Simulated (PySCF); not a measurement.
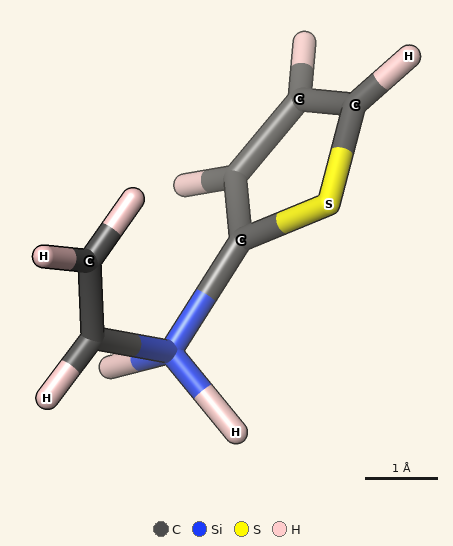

Fig. 1: The input geometry (stick view, seen at a tilt). Bond lengths as drawn: C–C 1.32 to 1.41 Å, C–H 1.07 to 1.08 Å, C–S 1.72 to 1.74 Å, C–Si 1.88 Å and H–Si 1.47 Å.

Excited-state calculation of C6H8SSi

- system: C6H8SSi, SMILES C=C[SiH2]c1cccs1
- method: TDA PBE0/def2-SVP, vertical, gas phase, core orbitals frozen in the response (PySCF 2.14.0)

The geometry comes from this level: GFN2-xTB. It belongs to a series of runs on one base structure; here: PBE0/def2-SVP; 1 states, TDA.

Input
```
{"job": {"kind": "uv", "xc": "PBE0", "basis": "def2-SVP", "nstates": 1, "ntriplets": 5, "tda": true}, "charge": 0, "multiplicity": 1}
C     -2.208764     1.372445     0.793655
C     -2.505102     0.144404     0.396979
Si    -1.253544    -1.210342     0.010838
C      0.489791    -0.556726     0.233793
C      1.457976    -0.359809    -0.706517
C      2.665411     0.153653    -0.187791
C      2.607826     0.345482     1.154952
S      1.080360    -0.100697     1.801494
H     -1.188167     1.693047     0.929922
H     -2.962856     2.115577     1.006392
H     -3.550322    -0.119283     0.281249
H     -1.465748    -2.343512     0.921176
H     -1.381835    -1.635416    -1.388584
H      1.305935    -0.579086    -1.748704
H      3.533393     0.367990    -0.786015
H      3.368047     0.721217     1.810716
```

The first line tells a small driver script what to run in PySCF; the rest is the geometry in Å.

Command:
```bash
OMP_NUM_THREADS=1 python <driver script> task.json out
```

Output
```
coarse grid: 14728 points
cycle   1  E = -920.0262662114  dE =  1.104e+00  |g| = 3.891e-01  |ddm| = 4.422e+00
cycle   2  E = -920.0026111855  dE =  2.366e-02  |g| = 4.822e-01  |ddm| = 9.649e-01
cycle   3  E = -920.0669818145  dE = -6.437e-02  |g| = 9.118e-02  |ddm| = 6.534e-01
cycle   4  E = -920.0692440185  dE = -2.262e-03  |g| = 3.415e-02  |ddm| = 1.697e-01
cycle   5  E = -920.0695648556  dE = -3.208e-04  |g| = 8.281e-03  |ddm| = 4.402e-02
cycle   6  E = -920.0695813802  dE = -1.652e-05  |g| = 3.641e-03  |ddm| = 1.453e-02
cycle   7  E = -920.0695849352  dE = -3.555e-06  |g| = 8.760e-04  |ddm| = 4.700e-03
final grid: 133896 points
cycle   8  E = -920.1773006246  dE = -1.692e-05  |g| = 9.431e-03  |ddm| = 2.959e-02
cycle   9  E = -920.1772719713  dE =  2.865e-05  |g| = 1.360e-02  |ddm| = 2.605e-02
cycle  10  E = -920.1773249139  dE = -5.294e-05  |g| = 1.688e-03  |ddm| = 1.803e-02
cycle  11  E = -920.1773257595  dE = -8.456e-07  |g| = 3.029e-04  |ddm| = 2.367e-03
cycle  12  E = -920.1773257817  dE = -2.221e-08  |g| = 1.081e-04  |ddm| = 4.349e-04
cycle  13  E = -920.1773257846  dE = -2.926e-09  |g| = 3.545e-05  |ddm| = 1.494e-04
cycle  14  E = -920.1773257849  dE = -2.663e-10  |g| = 1.837e-05  |ddm| = 5.375e-05
```

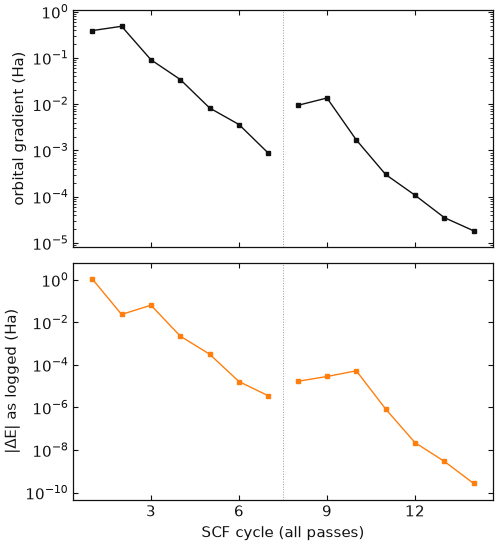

Fig. 2: Convergence of the self-consistent field: orbital gradient and size of the energy change against the SCF cycle. The dotted line marks the change from a coarse to the final integration grid. The first 7 cycles use a coarse grid, the final grid takes over at cycle 8, and the field converges after 14 cycles in all.

```
converged SCF energy = -920.1773257849

Static polarisability (au): isotropic 96.362, principal 72.504 96.919 119.662

Singlet excitations
state   eV       nm        f      main configurations
  1   5.8606    211.6   0.01111   H->L+1 0.89

Triplet excitations (Tamm-Dancoff, eV): 3.7361 4.3170 4.4853 5.7106 6.0038
```

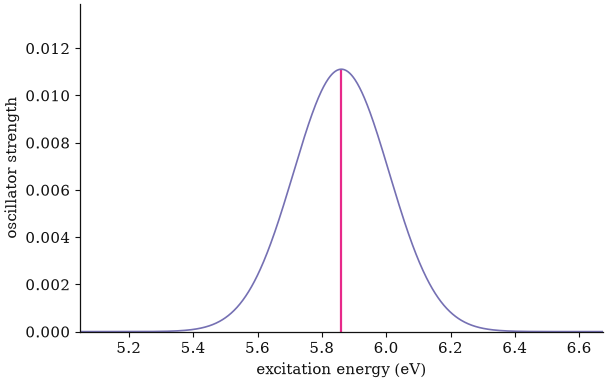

Fig. 3: Computed excitations as sticks (degenerate states added up, dark ones marked on the axis), with a Gaussian envelope of 0.35 eV full width at half maximum, scaled to the tallest. Of the 1 states the lowest lies at 5.86 eV (f = 0.011); the strongest line is at 5.86 eV, or 212 nm (f = 0.011).

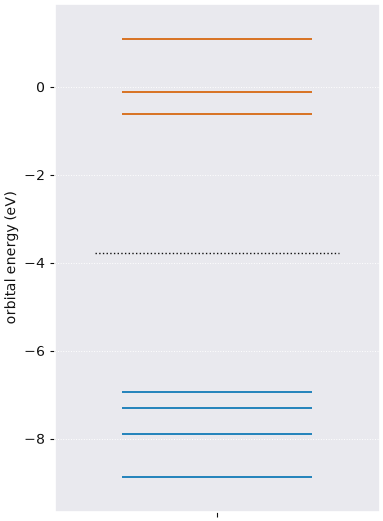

Fig. 4: Orbital energies near the frontier; the dotted line parts filled from empty levels, and levels within 0.02 eV of each other stand side by side. Highest filled −6.94 eV, lowest empty −0.63 eV, 6.31 eV apart.

Key numbers

| quantity | value |
| --- | --- |
| outcome | converged |
| total energy | −920.177326 hartree |
| HOMO | −6.94 eV |
| LUMO | −0.63 eV |
| dipole moment | 0.79 D |
| mean polarisability | 96.36 a.u. |
| lowest singlet excitation | 5.86 eV |
| hardware | 1 CPU thread, shared host |
| wall time | 18 s |
| peak memory | 0.74 GiB |

Settings noted for this run: PBE0/def2-SVP; 1 states, TDA.

Hardware used: one thread of Intel Xeon Platinum 8488C. The machine was shared with other jobs.
